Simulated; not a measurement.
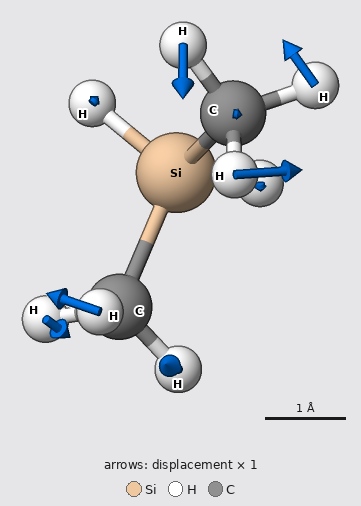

A relaxation of C2H8Si. The starting structure is drawn; blue arrows show the displacements, at their true length. The two geometries are superimposed by the best rigid fit.

Style: ball-and-stick. Shown from a free direction.

The run prepares the start of a later molecular dynamics calculation, from a guessed geometry.

Computed with RKS PBE-D4/6-31G*. Settings: no spin polarisation; force threshold 0.02 eV/Å; at most 40 steps.

Which element moves most?

Hydrogen: up to 0.95 Å, against 0.14 Å for carbon.

What happened in the run?

The largest move after the best rigid fit is that of an H atom, 0.95 Å. By element the largest moves are H 0.95 Å, C 0.14 Å, Si 0.03 Å. Near-neighbour distances that change, for instance: H–Si 1.460 → 1.506 Å, C–Si 1.869 → 1.894 Å, C–H 1.110 → 1.104 Å. Among the angles between lasting bonds that change: H–Si–H 109.5° → 107.0°, C–Si–C 109.5° → 111.7°. Among other motions, groups turn about C–Si by about 50°, C–Si by about 35°. Over 9 accepted moves (11 points after the start) the energy falls by 4.71 kcal/mol. The largest force component goes from 0.86 to 0.011 eV/Å. The line search rejected the trial steps at points 4, 9 of the run, counted from 0.

The PBE-D4/6-31G* relaxation behind this (11 atoms in its input) needed 25 s of wall time on one thread of Arm Neoverse V1, with a peak memory of 0.11 GiB. Command: `dft run input.yaml --threads 1 --pin off --max-ram 2048MiB --backend cpu --events-out ev --progress --plain --runs-dir out`. The host was shared, so the time is rough. The program was a development build.
